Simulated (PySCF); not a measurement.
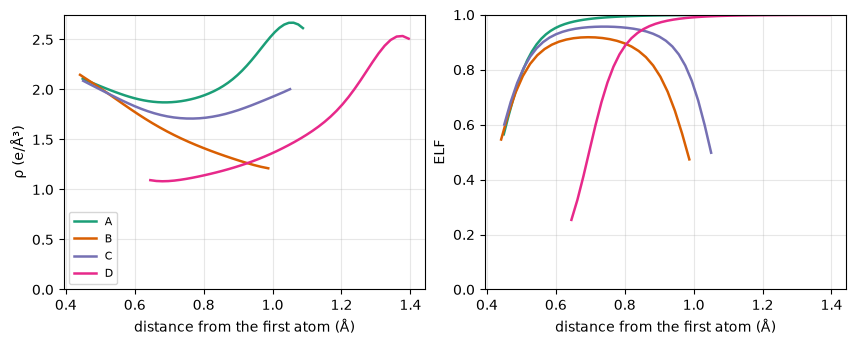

*C4H9P (SMILES [H]/P=C(/C)CC). Electron density and electron localisation function along straight lines between neighbouring atoms. The curves leave out the atomic cores.*

Geometry: GFN2-xTB, dihedral held.

These are results of PySCF 2.14.0, PBE0/pcSseg-1, SCF density, gas phase, non-relativistic, not measurements.

```tsv
atom	x (Å)	y (Å)	z (Å)
C	-1.2952	-1.1257	-0.3020
C	-0.7768	0.1352	0.3727
C	0.5433	0.6723	-0.1003
C	0.9732	1.9161	0.6216
P	1.5679	0.0766	-1.2921
H	-2.2610	-1.3962	0.1198
H	-0.6124	-1.9593	-0.1466
H	-1.4253	-0.9683	-1.3714
H	-1.5188	0.9329	0.2508
H	-0.6922	-0.0468	1.4505
H	1.1053	1.7133	1.6857
H	0.2156	2.6956	0.5293
H	1.9126	2.2946	0.2232
H	0.8165	-1.0358	-1.6716
```

**Which curve belongs to which contact (C–C, C–H, C–P and P–H)? The first atom named is at distance zero.**

Curve A: C–H (1.09 Å): ρ is about 2 e/Å³ halfway; the ELF climbs to about 1 towards the hydrogen, as it does in any bond to H; a covalent bond by its length. Curve B: C–P (1.68 Å): the density is about 1.4 e/Å³ at the midpoint; the ELF peaks at about 0.90 between the atoms (a covalent bond). Curve C: C–C (1.50 Å): ρ at the midpoint is about 1.7 e/Å³; the ELF peaks at about 0.95 between the atoms: a shared electron pair. Curve D: P–H (1.39 Å): ρ is about 1.1 e/Å³ halfway; the ELF climbs to about 1 towards the hydrogen.

Time and hardware: the PBE0/pcSseg-1 NMR shielding run behind this (14 atoms in its input) took 13 s of wall time on one thread of Intel Xeon 6975P-C, with a peak memory of 0.67 GiB. The host was shared, so the time is rough.
